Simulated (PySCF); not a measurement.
Run report: AlH2IO, geometry relaxation

System: AlH2IO.
Method: RKS PBE0-D4/def2-TZVP, density fitting (PySCF 2.14.0).

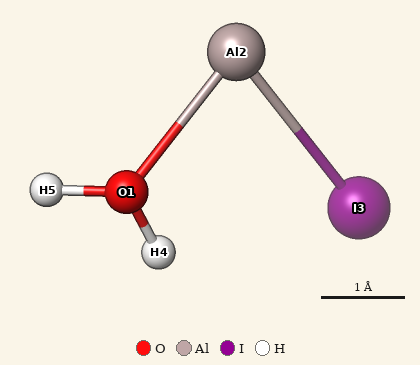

**Figure 1.** The input geometry (ball-and-stick view, seen at a tilt; atoms are numbered from 1 in the order of the input). Sticks mark near contacts. Bond lengths as drawn: Al–I 2.69 Å, Al–O 2.18 Å and H–O 0.98 to 0.99 Å.

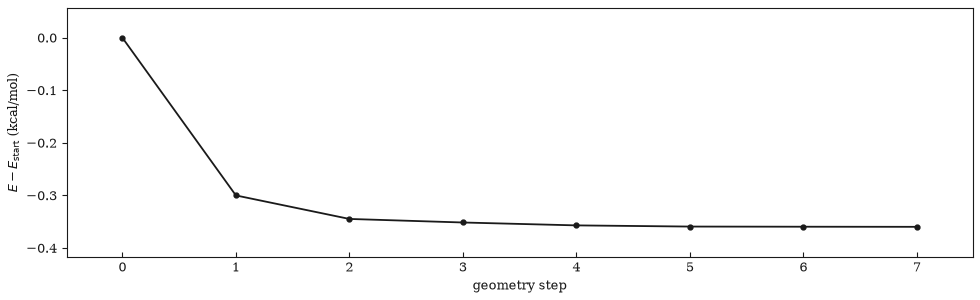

**Figure 2.** Progress of the relaxation, step by step (the first geometry is step 0 here and step 1 in the log).

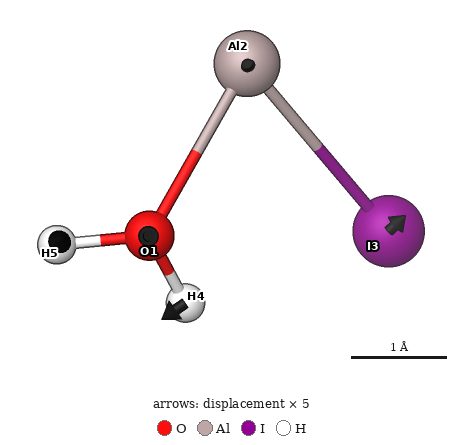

**Figure 3.** The starting structure with the displacements as black arrows, magnified 5 times (ball-and-stick view, seen at a tilt). The two geometries are laid on each other by the best rigid fit. The atom that moves furthest after the best rigid fit is H4 (0.063 Å). Largest moves by element: H 0.063 Å, I 0.052 Å, O 0.048 Å, Al 0.024 Å. Among the contacts that change: Al2–I3 2.687 → 2.658 Å, O1–H4 0.989 → 0.970 Å, O1–H5 0.979 → 0.963 Å, O1–Al2 2.179 → 2.169 Å. Among the angles that change: Al2–O1–H4 104.0° → 108.4°. The energy falls by 0.36 kcal/mol in 7 geometry steps. The largest force component goes from 0.74 to 0.0044 eV/Å. (Atoms are counted from 1 in the order of the input.)

The input that produced these results follows, with the program's output.

Input file:
```python
import json, numpy as np
from pyscf import gto, scf, dft, mp, cc
EV, BOHR = 27.211386245988, 0.529177210903
mol = gto.M(atom="""
O -1.421674 -0.127008 0.032983
Al 0.456566 0.953555 0.259359
I 1.489598 -1.407100 -0.503662
H -1.158977 -0.977160 -0.399386
H -2.194635 0.233230 -0.447036
""", basis="def2-tzvp", ecp={"I": "def2-svp"}, charge=0, spin=0, max_memory=4335, verbose=0)
def mean_field(mol, dm=None):
    mf = dft.RKS(mol, xc="pbe0").density_fit()
    mf.conv_tol = 1e-9; mf.grids.level = 4
    mf.kernel(dm0=dm)
    if not mf.converged: mf = mf.newton().run(mf.mo_coeff, mf.mo_occ)
    assert mf.converged
    return mf
def d4(mol):
    from pyscf.dispersion.dftd4 import DFTD4Dispersion
    real = gto.M(atom=[(mol.atom_pure_symbol(i), mol.atom_coord(i)) for i in range(5)], unit='B', charge=mol.charge, spin=None, basis='def2-svp', verbose=0)
    r = DFTD4Dispersion(real, xc="pbe0", atm=True).get_dispersion(grad=True); return r["energy"], r["gradient"]
def energy_and_gradient(mol, dm=None):
    mf = mean_field(mol, dm); e, g = d4(mol)
    return mf, (mf.e_tot + e) * EV, (mf.nuc_grad_method().kernel()[:5] + g) * EV / BOHR
out = {}
# rational-function steps on a BFGS-updated Hessian; the first Hessian (eV/A^2) comes from GFN2-xTB
H = np.load("h0.npy"); x = mol.atom_coords(unit="A").ravel(); dm = old = None; trust = 0.2; steps = []
for it in range(90):
    mol.set_geom_(x.reshape(-1, 3), unit="A"); mf, e, g = energy_and_gradient(mol, dm); g = g.ravel(); dm = mf.make_rdm1()
    print(f"relax step {it + 1}: E = {e:.6f} eV, largest force component {abs(g).max():.4f} eV/A", flush=True); steps.append([e, x.reshape(-1, 3).tolist(), (-g).reshape(-1, 3).tolist()])
    if abs(g).max() < 0.008: out['converged'] = True; break
    if old is not None:
        s, z = x - old[0], g - old[1]
        if s @ z > 1e-8: H = H + np.outer(z, z) / (s @ z) - np.outer(H @ s, H @ s) / (s @ H @ s)
        trust = max(0.03, trust / 2) if e > old[2] + 1e-4 else min(0.35, trust * 1.3)
    w, V = np.linalg.eigh(H); w = np.maximum(abs(w), 0.08); f = V.T @ g; M = np.diag(np.append(w, 0.0)); M[-1, :-1] = M[:-1, -1] = f
    dx = V @ (-f / (w - np.linalg.eigvalsh(M)[0])); big = np.linalg.norm(dx.reshape(-1, 3), axis=1).max(); dx *= min(1, trust / big)
    old = (x, g, e); x = x + dx
out.update(energy=e, forces=steps[-1][2], positions=steps[-1][1], steps=steps)
out['s2'] = mf.spin_square()[0]; out['nelec'] = mol.nelec
print(f"Total energy {out['energy']:.6f} eV, <S^2> {out['s2']:.4f}")
json.dump(out, open("out.json", "w"), default=float)
```

Launch command:
```bash
OMP_NUM_THREADS=2 python run.py
```

The program's output:
```
relax step 1: E = -16775.407055 eV, largest force component 0.7364 eV/A
relax step 2: E = -16775.420062 eV, largest force component 0.1842 eV/A
relax step 3: E = -16775.422002 eV, largest force component 0.0412 eV/A
relax step 4: E = -16775.422295 eV, largest force component 0.0666 eV/A
relax step 5: E = -16775.422534 eV, largest force component 0.0306 eV/A
relax step 6: E = -16775.422631 eV, largest force component 0.0187 eV/A
relax step 7: E = -16775.422644 eV, largest force component 0.0202 eV/A
relax step 8: E = -16775.422653 eV, largest force component 0.0044 eV/A
Total energy -16775.422653 eV, <S^2> 0.0000
```

Trajectory as extended XYZ (Å, eV, eV/Å), 8 frames, from step=1 to step=8:
```
5
Properties=species:S:1:pos:R:3:forces:R:3 step=1 energy=-16775.40705
O    -1.4217   -0.1270    0.0330   -0.3738  -0.3917  -0.7364
Al    0.4566    0.9536    0.2594    0.0213  -0.0965  -0.0280
I     1.4896   -1.4071   -0.5037   -0.0418   0.0942   0.0285
H    -1.1590   -0.9772   -0.3994   -0.1664   0.6111   0.3562
H    -2.1946    0.2332   -0.4470    0.5605  -0.2164   0.3799
5
Properties=species:S:1:pos:R:3:forces:R:3 step=2 energy=-16775.42006
O    -1.4306   -0.1417    0.0199    0.1194   0.1770   0.1773
Al    0.4725    0.9487    0.2554   -0.0281  -0.0489  -0.0095
I     1.5061   -1.3859   -0.4977    0.0112   0.0136   0.0079
H    -1.1992   -0.9841   -0.3930    0.0358  -0.1842  -0.1024
H    -2.1798    0.2444   -0.4400   -0.1385   0.0430  -0.0732
5
Properties=species:S:1:pos:R:3:forces:R:3 step=3 energy=-16775.42200
O    -1.4143   -0.1228    0.0138    0.0161  -0.0412  -0.0242
Al    0.4666    0.9363    0.2446    0.0148  -0.0022  -0.0022
I     1.5009   -1.4049   -0.4961   -0.0073   0.0130   0.0081
H    -1.1996   -0.9771   -0.3966   -0.0107   0.0196   0.0114
H    -2.1871    0.2549   -0.4197   -0.0131   0.0111   0.0068
5
Properties=species:S:1:pos:R:3:forces:R:3 step=4 energy=-16775.42230
O    -1.4113   -0.1245    0.0105   -0.0528  -0.0082  -0.0666
Al    0.4725    0.9354    0.2429   -0.0004   0.0000   0.0007
I     1.5047   -1.4030   -0.4937    0.0022  -0.0006   0.0017
H    -1.2098   -0.9774   -0.4093   -0.0116   0.0402   0.0217
H    -2.1932    0.2609   -0.4036    0.0623  -0.0311   0.0425
5
Properties=species:S:1:pos:R:3:forces:R:3 step=5 energy=-16775.42253
O    -1.4107   -0.1236   -0.0007   -0.0263   0.0070  -0.0299
Al    0.4693    0.9402    0.2394   -0.0044   0.0079   0.0037
I     1.5124   -1.3987   -0.4714    0.0035  -0.0071  -0.0021
H    -1.2136   -0.9770   -0.4191   -0.0039   0.0049   0.0071
H    -2.2005    0.2578   -0.4010    0.0306  -0.0126   0.0211
5
Properties=species:S:1:pos:R:3:forces:R:3 step=6 energy=-16775.42263
O    -1.4085   -0.1208   -0.0129    0.0016  -0.0166  -0.0121
Al    0.4649    0.9439    0.2360    0.0004  -0.0022   0.0001
I     1.5163   -1.3985   -0.4523    0.0014  -0.0010  -0.0004
H    -1.2220   -0.9797   -0.4248    0.0003   0.0187   0.0105
H    -2.2036    0.2600   -0.4010   -0.0042   0.0011   0.0017
5
Properties=species:S:1:pos:R:3:forces:R:3 step=7 energy=-16775.42264
O    -1.4089   -0.1192   -0.0171   -0.0202   0.0180  -0.0040
Al    0.4632    0.9431    0.2369    0.0026   0.0015   0.0008
I     1.5154   -1.3995   -0.4511   -0.0014   0.0005  -0.0005
H    -1.2228   -0.9771   -0.4296    0.0004  -0.0107  -0.0046
H    -2.2093    0.2596   -0.3972    0.0181  -0.0092   0.0081
5
Properties=species:S:1:pos:R:3:forces:R:3 step=8 energy=-16775.42265
O    -1.4108   -0.1179   -0.0166    0.0044  -0.0002   0.0022
Al    0.4648    0.9421    0.2364   -0.0004   0.0014   0.0004
I     1.5122   -1.4021   -0.4525   -0.0006  -0.0008  -0.0005
H    -1.2248   -0.9766   -0.4279   -0.0011  -0.0015  -0.0009
H    -2.2093    0.2613   -0.3992   -0.0029   0.0011  -0.0014
```

Results in brief:

- outcome: converged
- total energy: −16775.4227 eV
- largest force (length of the vector) at the end: 0.005 eV/Å
- hardware: 2 threads of Oxide Virtual Turin-like, 27 GiB of memory available, shared host
- wall time: 74 s (CPU time 2.3 min)
- peak memory: 1.3 GiB
